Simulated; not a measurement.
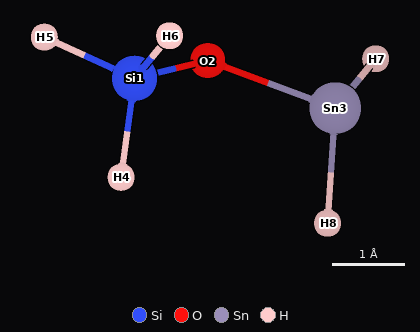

The structure as given in the input (ball-and-stick view, seen at a tilt; atoms are numbered from 1 in the order of the input). Sticks mark near contacts.

# Frequency calculation, with input and output: SnSiH$_{5}$O

SnSiH$_{5}$O, multiplicity 2, computed with HF/STO-3G, UHF.

The geometry was optimised with HF/STO-3G. Figures and captions count atoms from 1; the log counts them from 0 in places.

### Input file
```yaml
crystal:
  periodic: [false, false, false]
  atoms:
    - {symbol: Si, position_ang: [-0.720131, 1.033876, -0.532177]}
    - {symbol: O, position_ang: [0.677377, 0.201216, -0.244225]}
    - {symbol: Sn, position_ang: [0.938519, -1.179452, 1.057736]}
    - {symbol: H, position_ang: [-1.808672, 0.159719, -0.825464]}
    - {symbol: H, position_ang: [-0.525462, 1.901072, -1.644420]}
    - {symbol: H, position_ang: [-1.103721, 1.823757, 0.592254]}
    - {symbol: H, position_ang: [2.535225, -1.510934, 0.992491]}
    - {symbol: H, position_ang: [0.099166, -2.486454, 0.548004]}
basis:
  gaussian:
    orbitals: STO-3G
total_charge: 0
magnetization:
  spin_polarized: true
  initial_magnetization: 1
hamiltonian:
  xc: hf
phonons:
  temperatures: {t_min: 298.15, t_max: 298.15, t_step: 1}
```

Run on 1 thread of Arm Neoverse V2, 24 GiB of memory available, shared host.

Run as:
```bash
dft run in.yaml --threads 1 --pin off --max-ram 3480MiB --events-out events.jsonl --progress --plain --runs-dir runs
```

### Output
```
Functional definition: HF
  name "HF"
  exchange = exact_x
  correlation = 0
649 factors; integrals over basis functions are off by at most 1.2e-5 eV
mean field evaluation 1: about -172127.8300 eV, gradient 1.5e1 eV
mean field evaluation 2: about -172127.8826 eV, gradient 1.5e1 eV
mean field evaluation 4: about -172129.7195 eV, gradient 1.3e0 eV
mean field evaluation 8: about -172129.7563 eV, gradient 2.9e-4 eV
mean field -172129.75450497 eV, -6325.6518043196 hartree, gradient 2.1e-5 eV, S^2 0.753783; 0 other end points of the search recorded, 0 dependent functions left out
the calculation of the forces begins
reference -172129.75450497 eV, -6325.6518043196 hartree; 39, 38 occupied and 7, 8 virtual orbitals, 649 factors
these checks for a lower state are left out or cut short: stability, starts, cluster_reference, orbital_swaps, neighbouring_geometries, increment
649 factors; integrals over basis functions are off by at most 1.2e-5 eV
mean field evaluation 16: about -172129.7541 eV, gradient 1.2e-1 eV
mean field -172129.75433487 eV, -6325.6517980686 hartree, gradient 3.1e-6 eV, S^2 0.753753; 0 other end points of the search recorded, 0 dependent functions left out
[... from here on the field's lines of each further geometry are left out, up to the last ...]
the calculation of the forces begins
reference -172129.75449549 eV, -6325.6518039712 hartree; 39, 38 occupied and 7, 8 virtual orbitals, 649 factors
these checks for a lower state are left out or cut short: stability, starts, cluster_reference, orbital_swaps, neighbouring_geometries, increment
649 factors; integrals over basis functions are off by at most 1.2e-5 eV
mean field -172129.75449635 eV, -6325.6518040027 hartree, gradient 3.2e-6 eV, S^2 0.753785; 0 other end points of the search recorded, 0 dependent functions left out
the calculation of the forces begins
reference -172129.75449635 eV, -6325.6518040027 hartree; 39, 38 occupied and 7, 8 virtual orbitals, 649 factors
Total energy: -172129.75450497 eV, -6325.6518043196 hartree
Atom 0 at    -0.720131     1.033876    -0.532177 Å, force    -0.000797     0.000247    -0.000009 eV/Å
Atom 1 at     0.677377     0.201216    -0.244225 Å, force     0.001102    -0.000008    -0.000213 eV/Å
Atom 2 at     0.938519    -1.179452     1.057736 Å, force     0.000301    -0.000038     0.000660 eV/Å
Atom 3 at    -1.808672     0.159719    -0.825464 Å, force    -0.000196    -0.000064    -0.000142 eV/Å
Atom 4 at    -0.525462     1.901072    -1.644420 Å, force    -0.000091     0.000147    -0.000383 eV/Å
Atom 5 at    -1.103721     1.823757     0.592254 Å, force    -0.000026     0.000205     0.000298 eV/Å
Atom 6 at     2.535225    -1.510934     0.992491 Å, force    -0.000206    -0.000096    -0.000032 eV/Å
Atom 7 at     0.099166    -2.486454     0.548004 Å, force    -0.000085    -0.000391    -0.000179 eV/Å
Dipole moment:    -0.109312    -0.068938     0.344421 e Å
Vibrations: 69.18 116.80 162.66 490.93 652.16 732.38 856.58 875.18 909.36 1084.71 1238.85 1242.46 1259.68 2229.19 2257.18 2840.39 2875.55 2894.26 cm⁻¹, zero-point energy 1.412644 eV
```

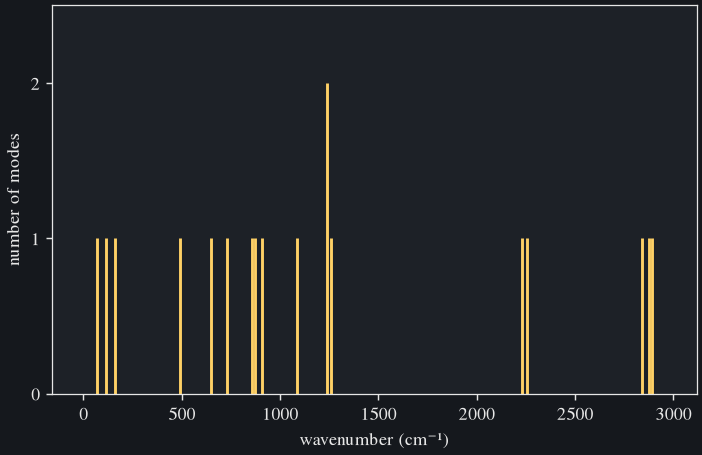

Harmonic vibrational wavenumbers from the force constants; neighbouring modes closer than 13 cm⁻¹ are counted in one stick. 18 modes from 69 to 2894 cm⁻¹, none imaginary.

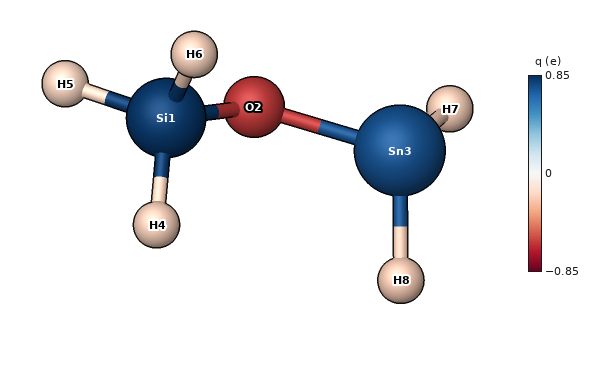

Mulliken charges, as the colour of each atom (ball-and-stick view, seen at a tilt; atoms are numbered from 1 in the order of the input; Mulliken charges depend strongly on the basis). By element: Si +0.81, O −0.59, Sn +0.74 and H −0.20 to −0.18 e.

### Key numbers

- outcome: converged
- total energy: −6325.651804 hartree
- basis functions: 46
- largest force: 0.001 eV/Å
- ⟨S²⟩: 0.754
- zero-point energy: 0.051914 hartree
- dipole moment: 1.77 D
- wavenumbers, lowest and highest: 69 and 2894 cm⁻¹
- wall time: 53 s
- peak memory: 0.14 GiB
